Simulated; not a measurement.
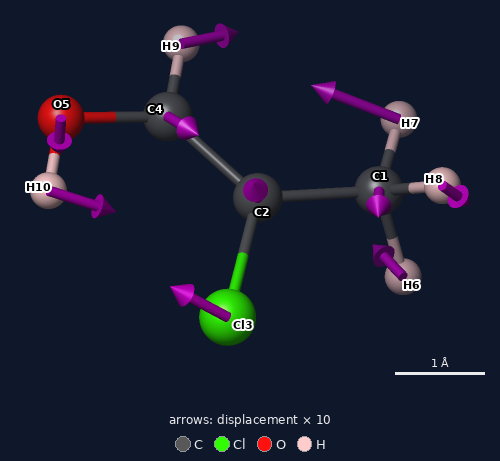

A relaxation of C$_{3}$H$_{5}$ClO. The starting structure is drawn; purple arrows show the displacements, magnified 10 times. The two geometries are superimposed by the best rigid fit.

A ball-and-stick model, seen at a tilt.

The run was meant to prepare an end point of a later path (torsion) calculation, from a guessed geometry; whether the relaxed structure still is that end point isn't judged here.

The calculation used RKS LDA/6-31G*.

Input file:
```yaml
crystal:
  periodic: [false, false, false]
  atoms:
    - { symbol: C, position_ang: [-0.8942, 0.4455, 0.6437] }
    - { symbol: C, position_ang: [-0.1036, 0.2684, -0.5835] }
    - { symbol: Cl, position_ang: [-0.6546, 1.1721, -1.9896] }
    - { symbol: C, position_ang: [1.0507, -0.5079, -0.7048] }
    - { symbol: O, position_ang: [1.82931, -0.56306, -1.79481] }
    - { symbol: H, position_ang: [-1.9793, 0.2109, 0.4351] }
    - { symbol: H, position_ang: [-0.5717, -0.0811, 1.5002] }
    - { symbol: H, position_ang: [-0.895, 1.5648, 0.9112] }
    - { symbol: H, position_ang: [1.44543, -1.0053, 0.08102] }
    - { symbol: H, position_ang: [1.43344, -0.05995, -2.57198] }
basis:
  gaussian: { orbitals: "6-31G*" }
hamiltonian:
  xc: lda
relax:
  f_tol: 0.015
  max_steps: 40
output:
  orbitals: {}
```

Run as
```bash
dft run input.yaml --threads 1 --pin off --max-ram 2048MiB --backend cpu --events-out ev --progress --plain --runs-dir out
```

Question: What happened in the run?

Answer: The largest move after the best rigid fit is that of H7, 0.11 Å. By element the largest moves are H 0.11 Å, Cl 0.09 Å, C 0.06 Å, O 0.06 Å. Near-neighbour distances that change, for instance: C4–H9 1.010 → 1.098 Å, C2–C4 1.396 → 1.342 Å, C1–H7 1.056 → 1.106 Å, C1–H8 1.151 → 1.108 Å. Bond angles that change, for instance: C2–C1–H7 116.9° → 109.6°, C4–O5–H10 112.3° → 106.9°, C2–C1–H8 108.1° → 112.0°. After 6 geometry steps the energy has fallen by 38.1 kJ/mol. Largest force component: 3.9 eV/Å at the start, 0.0059 eV/Å at the end. Cost: 16 s on 1 thread of Arm Neoverse V2 (shared host), peak memory 0.12 GiB.
